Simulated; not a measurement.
# H4N2Si: relaxing the atoms, batch in weak fields and harmonic vibrations

The task, for H4N2Si: 3 runs in a chain (relaxing the atoms, batch in weak fields and harmonic vibrations).

Computed with an electronic-structure code (DFT PBE0, Gaussian basis cc-pV(T+d)Z, unless a step's input says otherwise).

**1. The system as given**

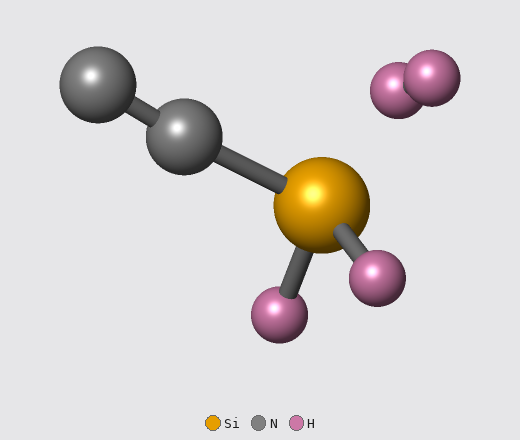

The starting structure, seen from a chosen angle (silicon amber, nitrogen grey, hydrogen pink).

Coordinates:

```xyz
7

Si    0.0162   -0.0061   -0.0053
N    -0.0107    0.0087    1.7270
N     0.0174    0.0924    2.8632
H     1.0475   -0.8854   -0.4206
H    -1.0532   -0.9038   -0.3887
H     0.3690    1.6983   -0.6088
H    -0.3796    1.7058   -0.6110
```

**2. Relaxing the atoms: H4N2Si**

input.yaml

```yaml
relax:
  f_tol: 0.001
  max_steps: 200
crystal:
  periodic: [false, false, false]
  atoms:
    - { symbol: Si, position_ang: [0.016243, -0.006118, -0.005282] }
    - { symbol: "N", position_ang: [-0.01073, 0.008654, 1.726985] }
    - { symbol: "N", position_ang: [0.017448, 0.092388, 2.86319] }
    - { symbol: H, position_ang: [1.047506, -0.885379, -0.420601] }
    - { symbol: H, position_ang: [-1.053224, -0.903841, -0.388662] }
    - { symbol: H, position_ang: [0.369001, 1.698276, -0.608779] }
    - { symbol: H, position_ang: [-0.379578, 1.705828, -0.611006] }
basis:
  gaussian: { orbitals: "cc-pV(T+d)Z.json" }
hamiltonian:
  xc: pbe0
```

Launch:

```
dft run input.yaml --threads 4 --pin off --max-ram 8192MiB --backend cpu --events-out ev --progress --plain --runs-dir out
```

Standard output:

```text
Warning: RAYON_NUM_THREADS=4 ignored (pool sized by the plan → 4); use --threads N
The last accepted step is kept in <dir> (removed where the run ends without a failure and the disk answers)
Engine: dft, aarch64-unknown-linux-gnu
Functional definition: PBE0
  parameter a = 0.25
  parameter kappa = 0.804
  parameter beta = 0.06672455060314922
  exchange = (1 - a)*pbe_x(kappa = kappa, mu = beta*pi^2/3) + a*exact_x
  correlation = pbe_c(beta = beta)
913 factors; their error is unknown
mean field evaluation 1: about -10907.0431 eV, gradient 4.4e1 eV
mean field evaluation 2: about -10891.6441 eV, gradient 8.4e1 eV
mean field evaluation 4: about -10911.3152 eV, gradient 1.6e1 eV
mean field evaluation 8: about -10911.8240 eV, gradient 1.3e-1 eV
mean field evaluation 16: about -10911.8814 eV, gradient 1.8e-4 eV
mean field -10911.88140263 eV, -401.0042452079 hartree, gradient 1.4e-5 eV, S^2 0.000000; 0 other end points of the search recorded, 0 dependent functions left out
[... from here on, the SCF cycles and remarks between the steps are left out, and one step in 2 is shown ...]
relax step   1: F+E_penalty+E_count = -10911.88140263 eV  Δ(F+E_penalty+E_count) = +0.000e0 eV  max|allowed force component| = 2.835e0 eV/Å  Δτ_max = 0.0000 Å  (32 SCF iters, accepted)
relax step   2: F+E_penalty+E_count = -10913.39180077 eV  Δ(F+E_penalty+E_count) = -1.510e0 eV  max|allowed force component| = 1.998e0 eV/Å  Δτ_max = 0.1949 Å  (40 SCF iters, accepted)
relax step   4: F+E_penalty+E_count = -10914.37858920 eV  Δ(F+E_penalty+E_count) = -3.191e-1 eV  max|allowed force component| = 1.333e0 eV/Å  Δτ_max = 0.1949 Å  (34 SCF iters, accepted)
relax step   6: F+E_penalty+E_count = -10914.82350724 eV  Δ(F+E_penalty+E_count) = -2.053e-1 eV  max|allowed force component| = 1.099e0 eV/Å  Δτ_max = 0.1991 Å  (32 SCF iters, accepted)
relax step   8: F+E_penalty+E_count = -10914.99669872 eV  Δ(F+E_penalty+E_count) = -2.865e-2 eV  max|allowed force component| = 3.613e0 eV/Å  Δτ_max = 0.1944 Å  (37 SCF iters, accepted)
relax step  10: F+E_penalty+E_count = -10915.09996478 eV  Δ(F+E_penalty+E_count) = -1.556e-2 eV  max|allowed force component| = 1.185e-1 eV/Å  Δτ_max = 0.1999 Å  (30 SCF iters, accepted)
relax step  12: F+E_penalty+E_count = -10915.06116010 eV  Δ(F+E_penalty+E_count) = +4.643e-2 eV  max|allowed force component| = 1.112e0 eV/Å  Δτ_max = 0.1951 Å  (31 SCF iters, rejected (line search))
relax step  14: F+E_penalty+E_count = -10915.11662678 eV  Δ(F+E_penalty+E_count) = -4.200e-3 eV  max|allowed force component| = 4.153e-2 eV/Å  Δτ_max = 0.0999 Å  (31 SCF iters, accepted)
relax step  16: F+E_penalty+E_count = -10914.94293342 eV  Δ(F+E_penalty+E_count) = +1.767e-1 eV  max|allowed force component| = 2.169e0 eV/Å  Δτ_max = 0.1951 Å  (31 SCF iters, rejected (line search))
relax step  18: F+E_penalty+E_count = -10915.10268629 eV  Δ(F+E_penalty+E_count) = +1.746e-2 eV  max|allowed force component| = 2.022e0 eV/Å  Δτ_max = 0.0398 Å  (31 SCF iters, rejected (line search))
relax step  20: F+E_penalty+E_count = -10915.12007838 eV  Δ(F+E_penalty+E_count) = +2.272e-4 eV  max|allowed force component| = 1.267e-1 eV/Å  Δτ_max = 0.0461 Å  (30 SCF iters, rejected (line search))
relax step  22: F+E_penalty+E_count = -10915.12045353 eV  Δ(F+E_penalty+E_count) = -4.637e-5 eV  max|allowed force component| = 2.872e-2 eV/Å  Δτ_max = 0.0249 Å  (30 SCF iters, accepted)
relax step  24: F+E_penalty+E_count = -10915.12057776 eV  Δ(F+E_penalty+E_count) = -8.570e-5 eV  max|allowed force component| = 3.061e-2 eV/Å  Δτ_max = 0.0057 Å  (23 SCF iters, accepted)
relax step  26: F+E_penalty+E_count = -10915.12087713 eV  Δ(F+E_penalty+E_count) = -1.931e-4 eV  max|allowed force component| = 1.433e-1 eV/Å  Δτ_max = 0.0772 Å  (30 SCF iters, accepted)
relax step  28: F+E_penalty+E_count = -10915.12115517 eV  Δ(F+E_penalty+E_count) = -1.754e-4 eV  max|allowed force component| = 2.836e-2 eV/Å  Δτ_max = 0.0413 Å  (30 SCF iters, accepted)
relax step  30: F+E_penalty+E_count = -10915.12139426 eV  Δ(F+E_penalty+E_count) = -1.181e-4 eV  max|allowed force component| = 3.512e-2 eV/Å  Δτ_max = 0.0210 Å  (30 SCF iters, accepted)
relax step  32: F+E_penalty+E_count = -10915.12168555 eV  Δ(F+E_penalty+E_count) = -7.406e-5 eV  max|allowed force component| = 1.488e-1 eV/Å  Δτ_max = 0.0707 Å  (30 SCF iters, accepted)
relax step  34: F+E_penalty+E_count = -10915.12196030 eV  Δ(F+E_penalty+E_count) = -1.757e-4 eV  max|allowed force component| = 7.481e-3 eV/Å  Δτ_max = 0.0098 Å  (31 SCF iters, accepted)
relax step  36: F+E_penalty+E_count = -10915.12208741 eV  Δ(F+E_penalty+E_count) = -3.920e-5 eV  max|allowed force component| = 1.295e-1 eV/Å  Δτ_max = 0.0604 Å  (29 SCF iters, accepted)
relax step  38: F+E_penalty+E_count = -10915.12221861 eV  Δ(F+E_penalty+E_count) = -5.034e-5 eV  max|allowed force component| = 1.525e-3 eV/Å  Δτ_max = 0.0082 Å  (31 SCF iters, accepted)
relax step  40: F+E_penalty+E_count = -10915.11981717 eV  Δ(F+E_penalty+E_count) = +2.468e-3 eV  max|allowed force component| = 7.235e-1 eV/Å  Δτ_max = 0.1952 Å  (31 SCF iters, rejected (line search))
relax step  42: F+E_penalty+E_count = -10915.12228879 eV  Δ(F+E_penalty+E_count) = -3.269e-6 eV  max|allowed force component| = 1.938e-3 eV/Å  Δτ_max = 0.0009 Å  (21 SCF iters, accepted)
relax step  44: F+E_penalty+E_count = -10915.12230213 eV  Δ(F+E_penalty+E_count) = +7.485e-7 eV  max|allowed force component| = 1.249e-1 eV/Å  Δτ_max = 0.0931 Å  (30 SCF iters, rejected (line search))
relax step  46: F+E_penalty+E_count = -10915.12233064 eV  Δ(F+E_penalty+E_count) = +4.780e-5 eV  max|allowed force component| = 1.437e-1 eV/Å  Δτ_max = 0.0731 Å  (30 SCF iters, rejected (line search))
relax step  48: F+E_penalty+E_count = -10915.12244524 eV  Δ(F+E_penalty+E_count) = -2.360e-5 eV  max|allowed force component| = 6.919e-2 eV/Å  Δτ_max = 0.0340 Å  (30 SCF iters, accepted)
relax step  50: F+E_penalty+E_count = -10915.12253499 eV  Δ(F+E_penalty+E_count) = -5.796e-5 eV  max|allowed force component| = 3.670e-2 eV/Å  Δτ_max = 0.0507 Å  (30 SCF iters, accepted)
relax step  52: F+E_penalty+E_count = -10915.12258772 eV  Δ(F+E_penalty+E_count) = -1.741e-5 eV  max|allowed force component| = 4.496e-2 eV/Å  Δτ_max = 0.0350 Å  (30 SCF iters, accepted)
relax step  54: F+E_penalty+E_count = -10915.12265963 eV  Δ(F+E_penalty+E_count) = -4.352e-5 eV  max|allowed force component| = 1.514e-2 eV/Å  Δτ_max = 0.0229 Å  (30 SCF iters, accepted)
relax step  56: F+E_penalty+E_count = -10915.12274262 eV  Δ(F+E_penalty+E_count) = -2.992e-5 eV  max|allowed force component| = 6.994e-2 eV/Å  Δτ_max = 0.0334 Å  (30 SCF iters, accepted)
relax step  58: F+E_penalty+E_count = -10915.12282881 eV  Δ(F+E_penalty+E_count) = -4.326e-5 eV  max|allowed force component| = 2.537e-2 eV/Å  Δτ_max = 0.0380 Å  (30 SCF iters, accepted)
relax step  60: F+E_penalty+E_count = -10915.12286766 eV  Δ(F+E_penalty+E_count) = -2.911e-5 eV  max|allowed force component| = 4.922e-2 eV/Å  Δτ_max = 0.0104 Å  (31 SCF iters, accepted)
relax step  62: F+E_penalty+E_count = -10915.12290384 eV  Δ(F+E_penalty+E_count) = -1.901e-5 eV  max|allowed force component| = 1.109e-2 eV/Å  Δτ_max = 0.0192 Å  (31 SCF iters, accepted)
relax step  64: F+E_penalty+E_count = -10915.12294334 eV  Δ(F+E_penalty+E_count) = -1.396e-5 eV  max|allowed force component| = 2.455e-2 eV/Å  Δτ_max = 0.0099 Å  (31 SCF iters, accepted)
relax step  66: F+E_penalty+E_count = -10915.12296683 eV  Δ(F+E_penalty+E_count) = +8.499e-6 eV  max|allowed force component| = 1.047e-1 eV/Å  Δτ_max = 0.0879 Å  (30 SCF iters, rejected (line search))
relax step  68: F+E_penalty+E_count = -10915.12290624 eV  Δ(F+E_penalty+E_count) = +1.050e-4 eV  max|allowed force component| = 1.633e-1 eV/Å  Δτ_max = 0.0976 Å  (30 SCF iters, rejected (line search))
relax step  70: F+E_penalty+E_count = -10915.12306466 eV  Δ(F+E_penalty+E_count) = -1.369e-5 eV  max|allowed force component| = 7.342e-2 eV/Å  Δτ_max = 0.0476 Å  (30 SCF iters, accepted)
relax step  72: F+E_penalty+E_count = -10915.12315172 eV  Δ(F+E_penalty+E_count) = -5.815e-5 eV  max|allowed force component| = 3.123e-2 eV/Å  Δτ_max = 0.0090 Å  (31 SCF iters, accepted)
relax step  74: F+E_penalty+E_count = -10915.12247781 eV  Δ(F+E_penalty+E_count) = +7.998e-4 eV  max|allowed force component| = 3.864e-1 eV/Å  Δτ_max = 0.1951 Å  (30 SCF iters, rejected (line search))
relax step  76: F+E_penalty+E_count = -10915.12354273 eV  Δ(F+E_penalty+E_count) = -1.114e-4 eV  max|allowed force component| = 9.260e-2 eV/Å  Δτ_max = 0.0472 Å  (29 SCF iters, accepted)
relax step  78: F+E_penalty+E_count = -10915.12358668 eV  Δ(F+E_penalty+E_count) = +2.067e-4 eV  max|allowed force component| = 3.687e-1 eV/Å  Δτ_max = 0.1625 Å  (29 SCF iters, rejected (line search))
relax step  80: F+E_penalty+E_count = -10915.12474004 eV  Δ(F+E_penalty+E_count) = -4.139e-4 eV  max|allowed force component| = 1.786e-1 eV/Å  Δτ_max = 0.0976 Å  (30 SCF iters, accepted)
relax step  82: F+E_penalty+E_count = -10915.12618075 eV  Δ(F+E_penalty+E_count) = -1.251e-3 eV  max|allowed force component| = 2.051e-1 eV/Å  Δτ_max = 0.0118 Å  (31 SCF iters, accepted)
relax step  84: F+E_penalty+E_count = -10915.12669057 eV  Δ(F+E_penalty+E_count) = +8.651e-4 eV  max|allowed force component| = 3.877e-1 eV/Å  Δτ_max = 0.1979 Å  (30 SCF iters, rejected (line search))
relax step  86: F+E_penalty+E_count = -10915.12907375 eV  Δ(F+E_penalty+E_count) = -1.080e-3 eV  max|allowed force component| = 8.981e-2 eV/Å  Δτ_max = 0.0976 Å  (30 SCF iters, accepted)
relax step  88: F+E_penalty+E_count = -10915.12921145 eV  Δ(F+E_penalty+E_count) = -1.377e-4 eV  max|allowed force component| = 6.554e-2 eV/Å  Δτ_max = 0.0498 Å  (31 SCF iters, accepted)
relax step  90: F+E_penalty+E_count = -10915.12996578 eV  Δ(F+E_penalty+E_count) = -7.543e-4 eV  max|allowed force component| = 9.180e-3 eV/Å  Δτ_max = 0.0320 Å  (31 SCF iters, accepted)
relax step  92: F+E_penalty+E_count = -10915.13012575 eV  Δ(F+E_penalty+E_count) = -4.808e-5 eV  max|allowed force component| = 2.118e-2 eV/Å  Δτ_max = 0.0279 Å  (30 SCF iters, accepted)
relax step  94: F+E_penalty+E_count = -10915.13013946 eV  Δ(F+E_penalty+E_count) = -3.210e-6 eV  max|allowed force component| = 5.319e-3 eV/Å  Δτ_max = 0.0019 Å  (20 SCF iters, accepted)
relax step  96: F+E_penalty+E_count = -10915.13014026 eV  Δ(F+E_penalty+E_count) = -8.032e-7 eV  max|allowed force component| = 1.254e-3 eV/Å  Δτ_max = 0.0007 Å  (20 SCF iters, accepted)
relax step  97: F+E_penalty+E_count = -10915.13014054 eV  Δ(F+E_penalty+E_count) = -2.757e-7 eV  max|allowed force component| = 7.925e-4 eV/Å  Δτ_max = 0.0016 Å  (21 SCF iters, accepted)
[... 1 line left out ...]
mean field -10915.13014054 eV, -401.1236341239 hartree, gradient 6.8e-5 eV, S^2 0.000000; 1 other end points of the search recorded, 0 dependent functions left out
[... 2 lines left out ...]
Total energy: -10915.13016771 eV, -401.1236351225 hartree
Atom 0 at     0.009373    -0.998828    -0.276022 Å, force    -0.000019     0.000306    -0.000018 eV/Å
Atom 1 at     0.016412     0.075466     1.313782 Å, force    -0.000015    -0.000551    -0.000793 eV/Å
Atom 2 at     0.016389     0.862503     2.081979 Å, force     0.000002     0.000705     0.000749 eV/Å
Atom 3 at     1.154206    -1.772810     0.339949 Å, force    -0.000343    -0.000247     0.000034 eV/Å
Atom 4 at    -1.098705    -1.801719     0.369456 Å, force     0.000366    -0.000248     0.000029 eV/Å
Atom 5 at    -0.043876     2.359325    -0.840067 Å, force    -0.000002     0.000075     0.000049 eV/Å
Atom 6 at    -0.047133     2.985872    -0.433231 Å, force     0.000010    -0.000041    -0.000050 eV/Å
Dipole moment:     0.001516     0.074677     0.187700 e Å
```

It took 2.9 min on 4 threads of Arm Neoverse N1, shared host; peak memory 0.28 GiB.

Relaxation path:

```
step  energy from step 1 (eV)  largest force component (eV/Å)
   1                   0.0000                          2.8348
   2                  -1.5104                          1.9976
   3                  -2.1781                          1.8371
   4                  -2.4972                          1.3333
   5                  -2.7368                          1.1330
   6                  -2.9421                          1.0988
   7                  -3.0866                          1.0942
   8                  -3.1153                          3.6133
   9                  -3.2030                          0.2925
  10                  -3.2186                          0.1185
  11                  -3.2262                          0.0880
  12                  -3.1798                          1.1118
  13                  -3.2310                          0.0836
  14                  -3.2352                          0.0415
  15                  -3.2383                          0.0501
  16                  -3.0615                          2.1694
  17                  -3.2387                          0.0069
  18                  -3.2213                          2.0221
  19                  -3.2389                          0.0036
  20                  -3.2387                          0.1267
  21                  -3.2390                          0.0090
  22                  -3.2391                          0.0287
  23                  -3.2391                          0.0543
  24                  -3.2392                          0.0306
  25                  -3.2393                          0.0100
  26                  -3.2395                          0.1433
  27                  -3.2396                          0.0848
  28                  -3.2398                          0.0284
  29                  -3.2399                          0.0713
  30                  -3.2400                          0.0351
  31                  -3.2402                          0.0510
  32                  -3.2403                          0.1488
  33                  -3.2404                          0.0375
  34                  -3.2406                          0.0075
  35                  -3.2406                          0.0381
  36                  -3.2407                          0.1295
  37                  -3.2408                          0.0537
  38                  -3.2408                          0.0015
  39                  -3.2409                          0.0075
  40                  -3.2384                          0.7235
  41                  -3.2409                          0.0160
  42                  -3.2409                          0.0019
  43                  -3.2409                          0.0019
  44                  -3.2409                          0.1249
  45                  -3.2410                          0.0228
  46                  -3.2409                          0.1437
  47                  -3.2410                          0.0417
  48                  -3.2410                          0.0692
  49                  -3.2411                          0.0571
  50                  -3.2411                          0.0367
  51                  -3.2412                          0.0314
  52                  -3.2412                          0.0450
  53                  -3.2412                          0.0349
  54                  -3.2413                          0.0151
  55                  -3.2413                          0.0621
  56                  -3.2413                          0.0699
  57                  -3.2414                          0.0527
  58                  -3.2414                          0.0254
  59                  -3.2414                          0.0823
  60                  -3.2415                          0.0492
  61                  -3.2415                          0.0242
  62                  -3.2415                          0.0111
  63                  -3.2415                          0.0397
  64                  -3.2415                          0.0245
  65                  -3.2416                          0.0155
  66                  -3.2416                          0.1047
  67                  -3.2416                          0.0176
  68                  -3.2415                          0.1633
  69                  -3.2416                          0.0219
  70                  -3.2417                          0.0734
  71                  -3.2417                          0.0782
  72                  -3.2417                          0.0312
  73                  -3.2419                          0.0173
  74                  -3.2411                          0.3864
  75                  -3.2420                          0.0969
  76                  -3.2421                          0.0926
  77                  -3.2424                          0.1123
  78                  -3.2422                          0.3687
  79                  -3.2429                          0.1036
  80                  -3.2433                          0.1786
  81                  -3.2435                          0.4248
  82                  -3.2448                          0.2051
  83                  -3.2462                          0.0113
  84                  -3.2453                          0.3877
  85                  -3.2466                          0.0208
  86                  -3.2477                          0.0898
  87                  -3.2475                          0.2183
  88                  -3.2478                          0.0655
  89                  -3.2464                          0.2016
  90                  -3.2486                          0.0092
  91                  -3.2487                          0.0055
  92                  -3.2487                          0.0212
  93                  -3.2487                          0.0091
  94                  -3.2487                          0.0053
  95                  -3.2487                          0.0396
  96                  -3.2487                          0.0013
  97                  -3.2487                          0.0008
```

Step 1 is the start. Steps 12, 16, 18, 20, 40, 41, 44, 46 and more were tried and not accepted.

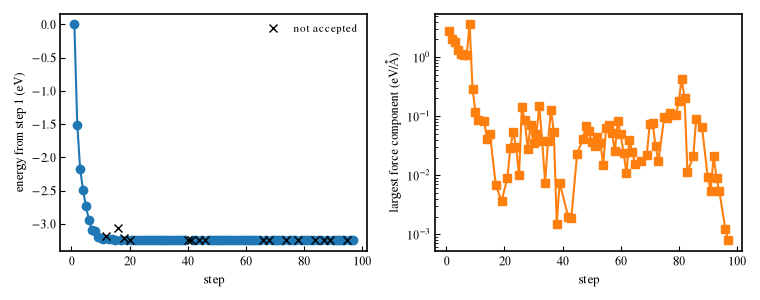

Energy and largest force along the relaxation.

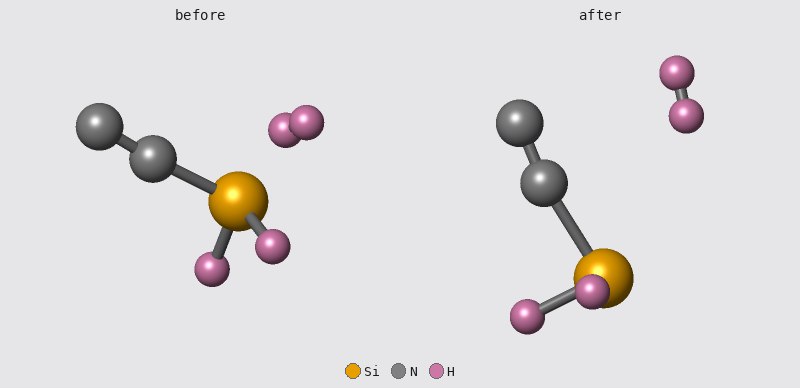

Before and after, at one scale.

Before: Bond lengths: Si1–N2 1.733 Å, N2–N3 1.140 Å, Si1–H4 1.417 Å, Si1–H5 1.448 Å. Angles: Si1–N2–N3 175.6°, N2–Si1–H4 108.0°, N2–Si1–H5 105.0°, H4–Si1–H5 94.3°.

After: Bond lengths: Si1–N2 1.919 Å, N2–N3 1.100 Å, Si1–H4 1.513 Å, Si1–H5 1.513 Å. Angles: Si1–N2–N3 168.4°, N2–Si1–H4 86.9°, N2–Si1–H5 86.9°, H4–Si1–H5 96.3°.

(Continued in part 2 of 2.)
